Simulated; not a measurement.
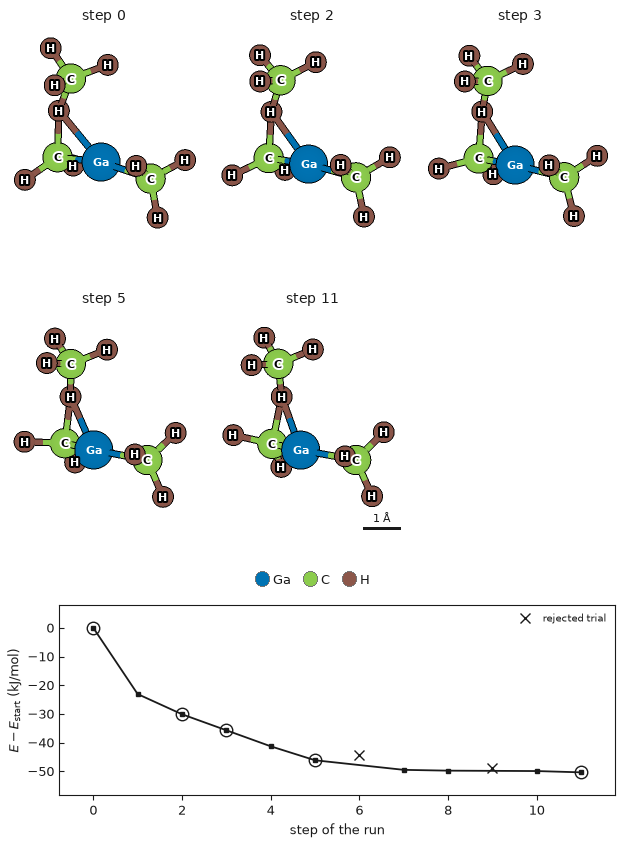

Frames of a constrained relaxation of C$_{3}$H$_{9}$Ga, marked on the history of the run. The picture is a ball-and-stick view, seen from a free direction.

The reaction that was planned forms C2–H4 and breaks Ga1–C2, C3–H4 (atoms numbered from 1 in input order).

All numbers below come from RKS PBE0-D4/def2-SVP.

The input:
```yaml
crystal:
  periodic: [false, false, false]
  atoms:
    - {symbol: Ga, position_ang: [-0.653700, 0.202000, -0.294600]}
    - {symbol: C, position_ang: [1.458000, -0.787500, 0.482000]}
    - {symbol: C, position_ang: [-0.773400, -1.618000, -1.135800]}
    - {symbol: H, position_ang: [0.462300, -1.479200, -0.318200]}
    - {symbol: C, position_ang: [-0.874800, 2.144200, 0.475000]}
    - {symbol: H, position_ang: [2.085000, -1.677200, 0.569700]}
    - {symbol: H, position_ang: [2.082400, -0.022700, 0.006900]}
    - {symbol: H, position_ang: [1.266600, -0.456100, 1.508700]}
    - {symbol: H, position_ang: [-0.664900, -1.578900, -2.229000]}
    - {symbol: H, position_ang: [-1.667500, -2.220800, -0.933400]}
    - {symbol: H, position_ang: [0.067400, 2.690100, 0.373500]}
    - {symbol: H, position_ang: [-1.659400, 2.703900, -0.043100]}
    - {symbol: H, position_ang: [-1.128100, 2.100100, 1.538300]}
basis:
  gaussian: {orbitals: def2-SVP}
hamiltonian: {xc: pbe0, dispersion: d4}
relax: {f_tol: 0.04, max_steps: 150, escape_saddle: false, constraints: [{distance: [1, 3]}, {distance: [0, 1]}, {distance: [2, 3]}]}
```

Run as
```bash
dft run in.yaml --threads 8 --pin off --events-out ev --progress --plain --max-ram 19148MiB
```

> What happens along the run?

After 9 accepted moves (11 points after the start) the energy has fallen by 50.4 kJ/mol. The largest force component left free by the constraints goes from 1.2 to 0.022 eV/Å. The line search rejected the trial steps at points 6, 9 of the run, counted from 0. The atom that moves furthest after the best rigid fit is H9 (0.77 Å). Largest moves by element: H 0.77 Å, Ga 0.34 Å, C 0.24 Å. Near-neighbour distances that change, for instance: Ga1–H4 2.018 → 1.862 Å, Ga1–C5 2.101 → 1.954 Å, Ga1–C3 2.009 → 1.871 Å, C2–H6 1.092 → 1.103 Å. Bond angles that change, for instance: C3–Ga1–C5 170.0° → 152.7°, Ga1–C3–H10 118.0° → 124.1°, H9–C3–H10 106.5° → 111.6°. The run took 15 s on 8 threads of Intel Xeon Platinum 8488C, with other jobs on the host. From step 0 to 2: H6 moves most (0.24 Å), energy −30.1 kJ/mol. From step 2 to 3: H9 moves most (0.19 Å), energy −5.58 kJ/mol. From step 3 to 5: H9 moves most (0.27 Å), energy −10.5 kJ/mol. From step 5 to 11: H9 moves most (0.19 Å), energy −4.21 kJ/mol.

| step | E − E(0), kJ/mol | largest force component, eV/Å | note |
| --- | --- | --- | --- |
| 0 | 0.00 | 1.1833 |  |
| 1 | -23.08 | 0.5930 |  |
| 2 | -30.12 | 0.4362 |  |
| 3 | -35.70 | 1.0509 |  |
| 4 | -41.29 | 1.1735 |  |
| 5 | -46.16 | 0.4863 |  |
| 6 | -44.22 | 0.6257 | rejected |
| 7 | -49.50 | 0.1616 |  |
| 8 | -49.78 | 0.1283 |  |
| 9 | -48.81 | 0.2407 | rejected |
| 10 | -49.92 | 0.2727 |  |
| 11 | -50.37 | 0.0215 |  |
